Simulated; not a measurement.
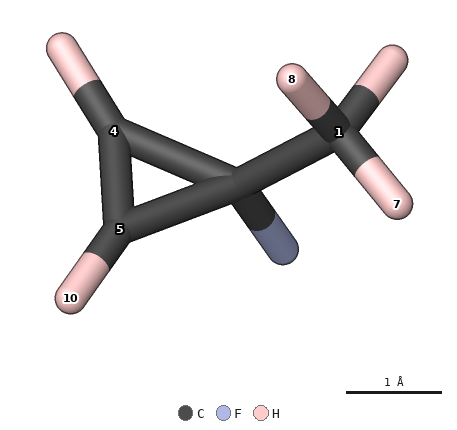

Starting structure of C$_{4}$H$_{5}$F (coarse preliminary run). A stick model, seen at a tilt.

The start comes from a force field.

Level of theory: RKS PBE-D4/def2-SVP.

Input
```yaml
crystal:
  periodic: [false, false, false]
  atoms:
    - {symbol: C, position_ang: [-0.629400, -1.048500, -0.327800]}
    - {symbol: C, position_ang: [0.339700, -0.133600, 0.299400]}
    - {symbol: F, position_ang: [1.211700, -0.766400, 1.128500]}
    - {symbol: C, position_ang: [0.108100, 1.240400, 0.623500]}
    - {symbol: C, position_ang: [0.836500, 1.024000, -0.397400]}
    - {symbol: H, position_ang: [-1.274600, -1.490500, 0.427300]}
    - {symbol: H, position_ang: [-0.159600, -1.774000, -0.935900]}
    - {symbol: H, position_ang: [-1.325400, -0.436000, -1.000400]}
    - {symbol: H, position_ang: [-0.474900, 1.913600, 1.314500]}
    - {symbol: H, position_ang: [1.451100, 1.419700, -1.128700]}
basis:
  gaussian: {orbitals: def2-SVP}
hamiltonian: {xc: pbe, dispersion: d4}
relax: {f_tol: 0.03, max_steps: 200}
```

Command:
```bash
dft run in.yaml --threads 2 --pin off --events-out ev --progress --plain --max-ram 4352MiB
```

> What does the optimiser find from here?

H10 moves most after the best rigid fit: 0.14 Å. By element the largest moves are H 0.14 Å, C 0.09 Å, F 0.08 Å. Some distances before and after: C5–H10 1.034 → 1.097 Å, C1–H7 1.057 → 1.109 Å, C2–C4 1.431 → 1.482 Å, C4–C5 1.273 → 1.321 Å. Bond angles that change, for instance: H6–C1–H7 112.6° → 107.5°, C1–C2–C5 121.4° → 126.2°, C2–C4–H9 142.8° → 147.4°. Over 5 geometry steps the energy falls by 0.463 eV. The largest force component goes from 3.3 to 0.01 eV/Å.

Step by step:

```csv
step,"E − E(0), eV","largest force component, eV/Å"
0,0.0000,3.3234
1,-0.4058,0.9704
2,-0.4593,0.1168
3,-0.4615,0.1042
4,-0.4624,0.0521
5,-0.4625,0.0103
```

Final geometry:

```xyz
10

C    -0.6823   -1.0638   -0.3431
C     0.3183   -0.1114    0.2691
F     1.1805   -0.8395    1.1028
C     0.0666    1.3000    0.6450
C     0.8822    1.0987   -0.3747
H    -1.2651   -1.5743    0.4508
H    -0.1608   -1.8466   -0.9309
H    -1.3842   -0.5279   -1.0097
H    -0.4239    2.0006    1.3319
H     1.5519    1.5130   -1.1383
```

The end point in the same view:

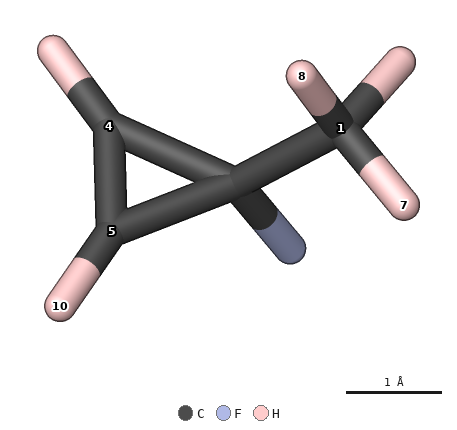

Run time: the run behind this (10 atoms in its input) took 12 s of wall time on 2 threads of Arm Neoverse V1. The host was shared, so the time is rough. The program was a development build.
